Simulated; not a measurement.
# OsI₃: single-point calculation (part 1 of 2)

System: OsI₃ (4 atoms in the cell).
Method: DFT PBE+U, scalar-relativistic, plane waves, PAW, Ueff = 2 eV on Os d, spin-polarised.

The structure was built on a prototype by a generator; it need not be a known phase. It belongs to a series of runs on one base structure; here: coarse mesh, to find the state of the open shells. Figures and captions count atoms from 1; the log counts them from 0 in places.

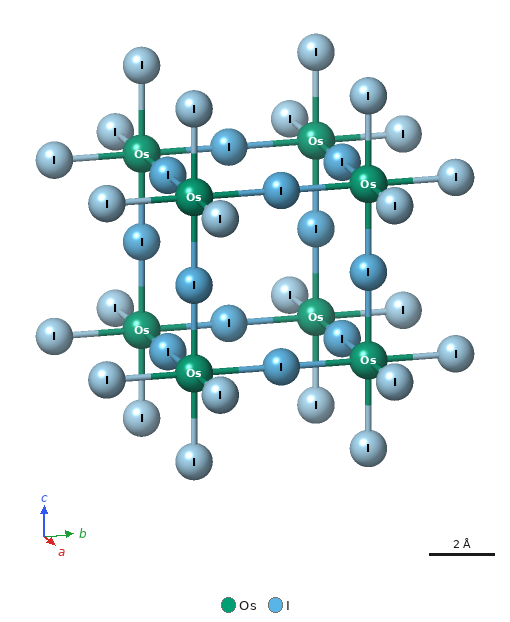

Fig. 1: The input geometry (ball-and-stick view of the cell of the calculation, seen slightly off an axis; neighbours outside the cell are drawn fainter). An atom can appear more than once, as a periodic image. Near neighbours in the periodic cell (some may lie outside the picture): Os has 6 I at 2.83 Å; I has 2 Os at 2.83 Å.

Results in brief:

```tsv
quantity	value
outcome	converged
space group (tolerance 0.01 Å)	Pm-3m (221)
electrons treated	67
free energy	−33919.3209 eV
Fermi energy	3.926 eV
gap on the k-point mesh	none (metallic)
net moment of the cell	2.93 μB
integrated absolute moment	3.04 μB
pressure	−1.55 GPa
largest force (length of the vector)	under 0.001 eV/Å
hardware	2 threads of Arm Neoverse V2, 24 GiB of memory available, shared host
wall time	42 s (CPU time 82 s)
peak memory	0.6 GiB
```

Notes:

Spin–orbit coupling is left out, which matters for Os.

The input:
```yaml
crystal:
  lattice:
    - [5.66, 0.0, 0.0]
    - [0.0, 5.66, 0.0]
    - [0.0, 0.0, 5.66]
  atoms:
    - { symbol: Os, position: [0.0, 0.0, 0.0], spin: 1.0 }
    - { symbol: I, position: [0.5, 0.0, 0.0] }
    - { symbol: I, position: [0.0, 0.0, 0.5] }
    - { symbol: I, position: [0.0, 0.5, 0.0] }
basis:
  ecutwfc: 420
  ecutrho_ratio: 4
kpoints:
  mp_grid: { grid: [3, 3, 3] }
hamiltonian:
  xc: pbe
  hubbard: { sites: [{ species: Os, l: d, u_eff: 2.0 }] }
scf:
  occupations: { method: gaussian, width: 0.05 }
output:
  forces: true
  stress: true
  eigenvalues: true
  populations: true
  hubbard: { sites: [{ species: Os, l: d }] }
magnetization:
  spin_polarized: true
```

Launched with:
```bash
dft run input.yaml --threads 2 --pin off --max-ram 2662MiB --backend cpu --events-out ev --progress --plain --runs-dir out
```

Log:
```
Os: projections on atomic orbitals take those of the free atom [Kr 4d10 4f14] 5s2 5p6 5d6 6s2, of charge +0.00 (hamiltonian.pseudopotentials.projection_atoms); the dataset's partial waves leave at most 7.8e-5 of an orbital's norm unspanned inside its sphere
I: projections on atomic orbitals take those of the free atom [Kr] 4d10 5s2 5p5, of charge +0.00 (hamiltonian.pseudopotentials.projection_atoms); the dataset's partial waves leave at most 9.4e-6 of an orbital's norm unspanned inside its sphere
Engine: dft, aarch64-unknown-linux-gnu
Pseudopotentials: kind: paw
Pseudopotential: Os, paw, valence charge 16, recommended cutoff 420 eV (normal), Os.paw
Pseudopotential: I, paw, valence charge 17, recommended cutoff 420 eV (normal), I.paw
Functional definition: PBE
  parameter kappa = 0.804
  parameter beta = 0.06672455060314922
  exchange = pbe_x(kappa = kappa, mu = beta*pi^2/3)
  correlation = pbe_c(beta = beta)
Crystal: 4 atoms, lattice volume = 181.321 Å³
Basis set: ecut = 420 eV, 3575 PW (Γ), exchange–correlation on 80×80×80 points (8 copies of the dense FFT grid, shifted against one another)
Bands: 41, of which v1, the nominal top of the filled ones, is band 34 counted from 1 (33 counted from 0)
Symmetry: 48 space group operations
Space group: Pm-3m (ITA 221), of the structure as read, at distance tolerance 5.7e-5 Å
Magnetic group: BNS 221.92 (UNI 1594), of the structure as read, at distance tolerance 5.7e-5 Å
k-points: 4 of 27
Non-local potential: Os, projectors of the file, l = 0: 3, l = 1: 2, l = 2: 2, l = 3: 1
Non-local potential: I, projectors of the file, l = 0: 2, l = 1: 2, l = 2: 2, l = 3: 2
PAW form: soft (Blöchl's): semilocal exchange-correlation on the pseudo side does not see the compensation charge
PAW one-centre angular grid: Os, 590 points (default); XC on 64 Gauss nodes
PAW one-centre angular grid: I, 590 points (default); XC on 64 Gauss nodes
Initial density: superposition of atomic densities (chi_scale 0.1, normalization cell)
Starting moments: Σ|m| = 1 μB on 1 of 4 sites
Initial wavefunctions: pseudopotential atomic-orbital guess
Functional: x = pbe(κ = 0.804, μ = 0.2195149727645171), c = pbe(β = 0.06672455060314922)
iter 1 solved again at ethr=3.62e-4 eV; its pass at ethr=3.10e-3 eV (dr2=2.43e-1 eV) is discarded
SCF iter   1: F=—  HF=-33918.494116 eV  |F-HF|=—  |Δ(HF+E_count)|=         —  Δρ=1.83e-2 (↑1.83e-2 ↓1.43e-2)  dr2=2.47e-1  dr2_m=4.01e-1  M=2.862 μB ∫|m|=2.868 μB  β_m=1.00  ethr=3.62e-4  ⟨swp⟩=2.6  Hψ=1862  notcnv=0
preconditioner: auto → Resta (q_TF=auto, 2.311 Å⁻¹)  ε∞=4.0  [insulator: Δε(μ)=0.281 eV  Ē_g=8.640 eV  σ=0.050 eV  W_gap=0.94  n_scr=32 (ndim 8)  ℏωp=14.9 eV  f_vac=0.271  D(μ)=2.34/eV (n_scr^D=6)  ε∞_Penn≈4.0]
spin=Collinear: Resta preconditioning applied to the charge; magnetization (m = ρ↑ − ρ↓) channel mixes plain (no charge-response kernel on spin).
SCF iter   2: F=—  HF=-33919.078332 eV  |F-HF|=—  |Δ(HF+E_count)|=   5.84e-1  Δρ=6.89e-3 (↑4.48e-3 ↓6.89e-3)  dr2=1.05e-1  dr2_m=3.31e-2  M=2.926 μB ∫|m|=2.985 μB  β_m=1.00  ethr=3.62e-4  ⟨swp⟩=2.8  Hψ=691  notcnv=0
SCF iter   3: F=—  HF=-33919.206269 eV  |F-HF|=—  |Δ(HF+E_count)|=   1.28e-1  Δρ=3.74e-3 (↑2.92e-3 ↓3.74e-3)  dr2=8.05e-2  dr2_m=2.12e-3  M=2.926 μB ∫|m|=3.022 μB  β_m=1.00  ethr=1.57e-4  ⟨swp⟩=2.0  Hψ=452  notcnv=0  defer=8
SCF iter   4: F=—  HF=-33919.322442 eV  |F-HF|=—  |Δ(HF+E_count)|=   1.16e-1  Δρ=6.54e-3 (↑3.25e-3 ↓6.54e-3)  dr2=4.48e-1  dr2_m=5.33e-3  M=2.926 μB ∫|m|=3.021 μB  β_m=0.30  ethr=1.20e-4  ⟨swp⟩=3.4  Hψ=680  notcnv=0  defer=9
SCF iter   5: F=—  HF=-33919.284099 eV  |F-HF|=—  |Δ(HF+E_count)|=   3.83e-2  Δρ=9.27e-4 (↑9.27e-4 ↓4.13e-4)  dr2=6.68e-3  dr2_m=1.77e-4  M=2.926 μB ∫|m|=3.029 μB  β_m=1.00  ethr=1.20e-4  ⟨swp⟩=2.9  Hψ=571  notcnv=0  defer=16
SCF iter   6: F=—  HF=-33919.299540 eV  |F-HF|=—  |Δ(HF+E_count)|=   1.54e-2  Δρ=9.40e-4 (↑2.54e-4 ↓9.40e-4)  dr2=3.20e-3  dr2_m=5.24e-4  M=2.926 μB ∫|m|=3.036 μB  β_m=1.00  ethr=9.97e-6  ⟨swp⟩=2.0  Hψ=393  notcnv=0  defer=16
SCF iter   7: F=—  HF=-33919.308818 eV  |F-HF|=—  |Δ(HF+E_count)|=   9.28e-3  Δρ=6.36e-4 (↑1.91e-4 ↓6.36e-4)  dr2=3.60e-3  dr2_m=8.74e-5  M=2.926 μB ∫|m|=3.040 μB  β_m=1.00  ethr=4.78e-6  ⟨swp⟩=1.8  Hψ=352  notcnv=0  defer=16
SCF iter   8: F=—  HF=-33919.313354 eV  |F-HF|=—  |Δ(HF+E_count)|=   4.54e-3  Δρ=3.17e-4 (↑1.70e-4 ↓3.17e-4)  dr2=1.21e-3  dr2_m=1.05e-5  M=2.926 μB ∫|m|=3.041 μB  β_m=0.30  ethr=4.78e-6  ⟨swp⟩=1.5  Hψ=347  notcnv=0  defer=16
Mixer restart at iter 8: flushing history
spin-set hold released at iteration 8 (site moments contracting): the magnetisation degrees of freedom join the quasi-Newton model from the next iteration; the mixer history was flushed
SCF iter   9: F=—  HF=-33919.315914 eV  |F-HF|=—  |Δ(HF+E_count)|=   2.56e-3  Δρ=2.68e-4 (↑1.14e-4 ↓2.68e-4)  dr2=1.65e-4  dr2_m=1.72e-5  M=2.926 μB ∫|m|=3.041 μB  β_m=0.63  ethr=1.81e-6  ⟨swp⟩=2.0  Hψ=362  notcnv=0  defer=16
SCF iter  10: F=—  HF=-33919.320065 eV  |F-HF|=—  |Δ(HF+E_count)|=   4.15e-3  Δρ=8.97e-4 (↑1.34e-4 ↓8.97e-4)  dr2=3.44e-3  dr2_m=2.85e-4  M=2.926 μB ∫|m|=3.042 μB  β_m=0.60  ethr=2.47e-7  ⟨swp⟩=2.1  Hψ=588  notcnv=0  defer=16
SCF iter  11: F=—  HF=-33919.320746 eV  |F-HF|=—  |Δ(HF+E_count)|=   6.81e-4  Δρ=5.25e-4 (↑5.21e-5 ↓5.25e-4)  dr2=6.33e-4  dr2_m=1.28e-4  M=2.926 μB ∫|m|=3.041 μB  β_m=0.80  ethr=2.47e-7  ⟨swp⟩=3.0  Hψ=664  notcnv=0  defer=16
SCF iter  12: F=—  HF=-33919.320927 eV  |F-HF|=—  |Δ(HF+E_count)|=   1.81e-4  Δρ=5.71e-5 (↑2.36e-5 ↓5.71e-5)  dr2=1.18e-5  dr2_m=1.03e-6  M=2.926 μB ∫|m|=3.040 μB  β_m=0.83  ethr=2.47e-7  ⟨swp⟩=2.5  Hψ=590  notcnv=0  defer=16
SCF iter  13: F=—  HF=-33919.320928 eV  |F-HF|=—  |Δ(HF+E_count)|=   8.53e-7  Δρ=2.49e-5 (↑9.02e-6 ↓2.49e-5)  dr2=2.32e-6  dr2_m=2.89e-7  M=2.926 μB ∫|m|=3.039 μB  β_m=0.92  ethr=1.76e-8  ⟨swp⟩=2.1  Hψ=435  notcnv=0  defer=16
SCF iter  14: F=—  HF=-33919.320928 eV  |F-HF|=—  |Δ(HF+E_count)|=   2.45e-7  Δρ=1.11e-5 (↑2.94e-6 ↓1.11e-5)  dr2=5.59e-7  dr2_m=4.82e-8  M=2.926 μB ∫|m|=3.039 μB  β_m=0.93  ethr=3.46e-9  ⟨swp⟩=2.2  Hψ=475  notcnv=0  defer=16
iter 15 met the thresholds in force, and the SCF goes on: an eigenvalue changes by 0.79 meV, over its tolerance of 0.50 meV (output.eigenvalues, Limitations)
SCF iter  15: F=-33919.320928 eV  HF=-33919.320928 eV  |F-HF|=3.95e-8  |Δ(HF+E_count)|=   5.41e-8  Δρ=1.91e-6 (↑1.07e-6 ↓1.91e-6)  dr2=3.55e-8  dr2_m=9.53e-10  M=2.926 μB ∫|m|=3.039 μB  β_m=0.96  ethr=1.49e-10  ⟨swp⟩=10.2  Hψ=1638  notcnv=0
SCF iter  16: F=-33919.320928 eV  HF=-33919.320928 eV  |F-HF|=4.11e-9  |Δ(HF+E_count)|=   1.98e-8  Δρ=1.02e-6 (↑2.71e-7 ↓1.02e-6)  dr2=2.79e-9  dr2_m=4.08e-10  M=2.926 μB ∫|m|=3.039 μB  ethr=5.30e-11  ⟨swp⟩=2.5  Hψ=1089  notcnv=0
SCF 1 converged in 16 iterations: F = -33919.320928 eV  dr2 = 2.79e-9
  greatest PAW one-centre occupation: 1.000 electrons in one spin orbital (limit 2), on the Os atom at site 0 (counted from 0), in its partial waves of l = 0
Symmetry: 12 space group operations
k-points: 6 of 27
Initial density: read from a saved state, or passed on in memory by an earlier SCF of this step, an earlier step, the calling program or the single point that the run made first
Starting moments: Σ|m| = 1 μB on 1 of 4 sites; this step starts from the density that it was given
```
